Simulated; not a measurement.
# The band structure of Sb₂Se₃ quintuple layer, 1 layers

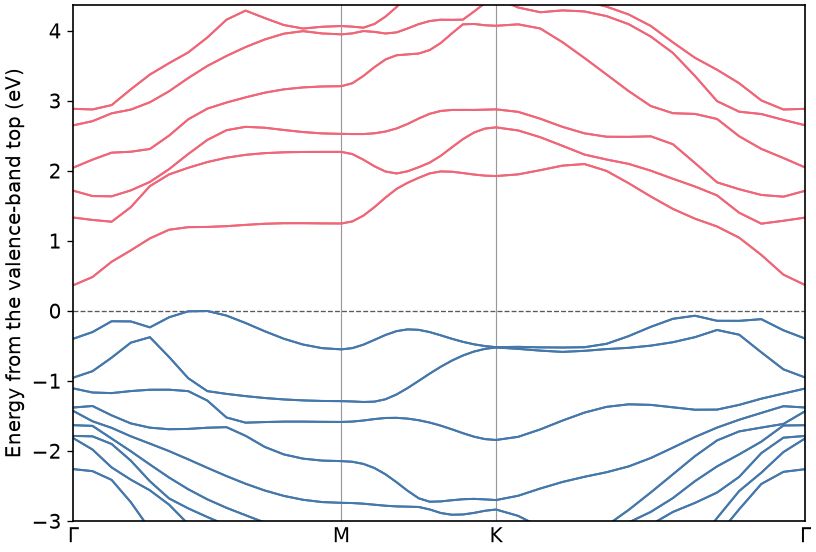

Sb₂Se₃ quintuple layer, 1 layers, with a = 4.070 Å in the plane. The bands below were taken from a PBE calculation with spin–orbit coupling by the program (a plane-wave cutoff of 420 eV and 12 × 12 × 1 k-points). Zero is the top of the valence band.

Along this path the valence-band top lies between Γ and M (about 50 % of the way from Γ) and the conduction-band bottom at Γ. The gap between them is 0.37 eV and indirect; the smallest vertical gap is 0.76 eV, at Γ. PBE as a rule gives too small a gap, so the measured one is probably larger.

The run (SCF and bands, PBE, spin-orbit, Sb2Se3, 5 atoms, k-mesh 12×12×1, cutoff 420 eV) took 99 s on 4 threads of Intel Xeon Platinum 8559C (Emerald Rapids), shared host.
